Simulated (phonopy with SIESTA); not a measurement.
# Vibrational modes of GeCl₂

A single layer of GeCl₂ with a hexagonal cell, 3.0 Å from its lowest to its highest nuclei, a = 3.810 Å in the plane. The arrows show how the atoms move in two of the vibrations at the zone centre; half a period later all arrows turn round. Modes computed with LDA in SIESTA and phonopy by finite displacements in a 1 × 1 × 1 supercell (9 × 9 × 1 k-points for the unit cell).

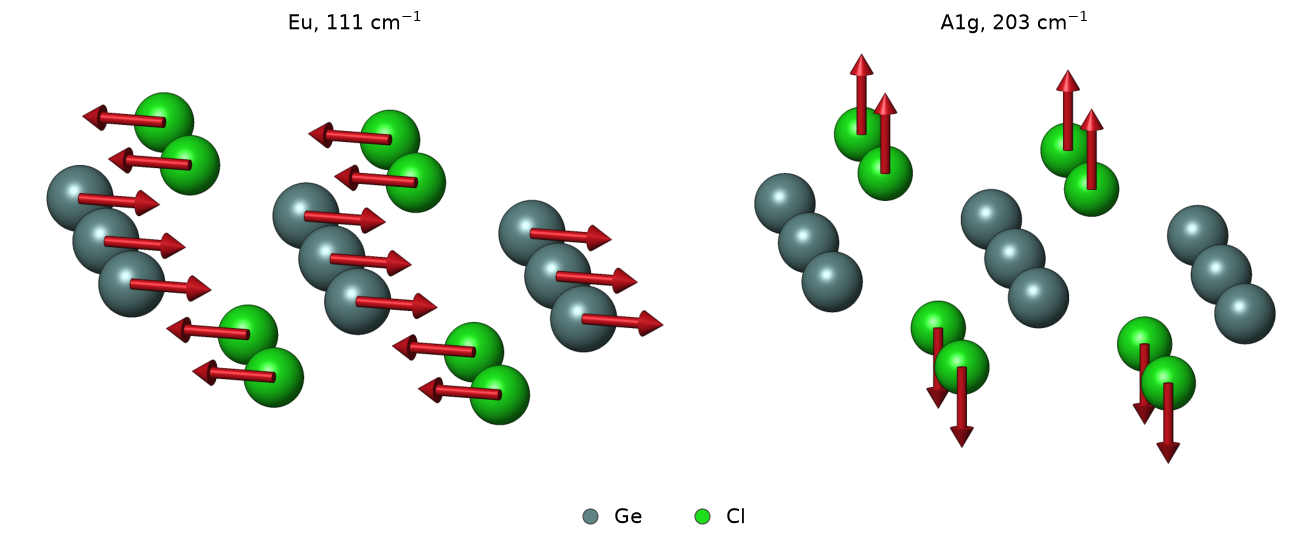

- The Eu mode at 111 cm⁻¹ is twofold, so the motion can also point elsewhere; in it Cl has 51 % of the kinetic energy.
- The A1g mode at 203 cm⁻¹: only Cl atoms move.

Run time: 2.4 min on 2 threads of Arm Neoverse N1, shared host (SIESTA, forces on displaced supercells, LDA, GeCl2, 3 atoms, k-mesh 9×9×1, basis DZP, supercell 1×1×1).
